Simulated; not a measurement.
# Transmission over the surface Brillouin zone: Al(111) / one layer of Ti(0001) / Al(111)

Electrons pass Al(111) / one layer of Ti(0001) / Al(111) along the stacking direction (PBE). Each point is one wave vector in the plane, which is kept on the way through; one spin is counted, at 0.01 eV from the Fermi level. The mesh has 30 × 30 points. All parts share one lattice in the plane, so those that would have another are stretched or squeezed there. The atoms stand where they were built, without relaxation.

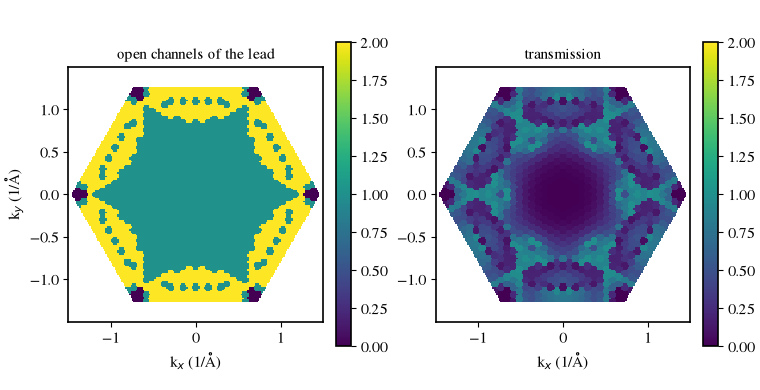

Averaged over the zone the lead offers 1.35 channels a cell and 0.44 passes, 32 %.

Values given without a source come from calculations.

Cost of the run (SCF and transmission, PBE, TiAl8, 9 atoms, k-mesh 15×15×2, cutoff 420 eV): 45 s of wall time on 4 threads of Intel Xeon Platinum 8488C (Sapphire Rapids), shared host.
